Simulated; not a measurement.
# Amorphous 92HfO₂–8La₂O₃ (mol %): distribution of bond angles

Amorphous 92HfO₂–8La₂O₃ (mol %) at 8.73 g/cm³. 79 atoms were melted at 5000 K with the pair potential of Pedone and co-workers (2006) and cooled to 300 K at 50 K/ps; then Hf took the place of Zr and La took the place of Nd. After that cell and atoms were relaxed with PBE, which took the density from 8.03 to 8.73 g/cm³.

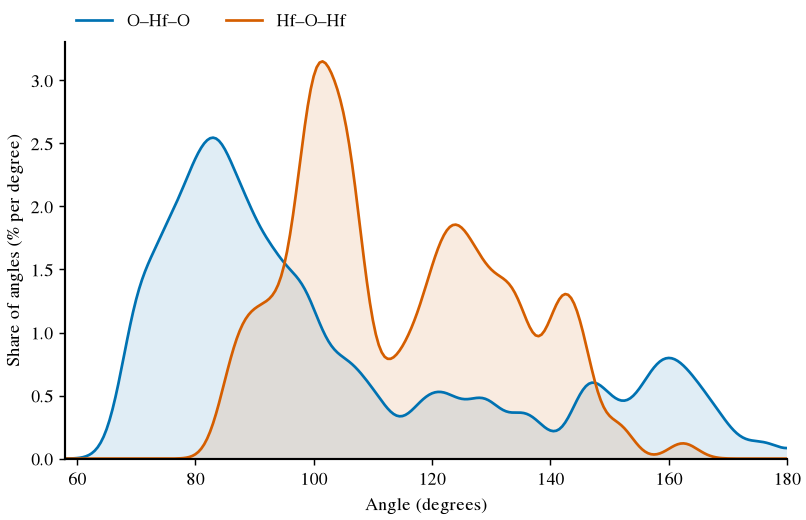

The O–Hf–O angles average 103.4° with a standard deviation of 29.7°; 20 of the 23 Hf atoms have six neighbours and 3 seven, counted to 2.6 Å. The Hf–O–Hf angles average 114.9° with a standard deviation of 18.0°. The curves are smoothed by 2.5°.

Unless a measurement is named, the values are calculated.

Measured cost: 7.1 min on 4 threads of Arm Neoverse V2, shared host (cell relaxation, PBE, La4Hf23O52, 79 atoms, k-mesh 1×1×1, cutoff 420 eV).
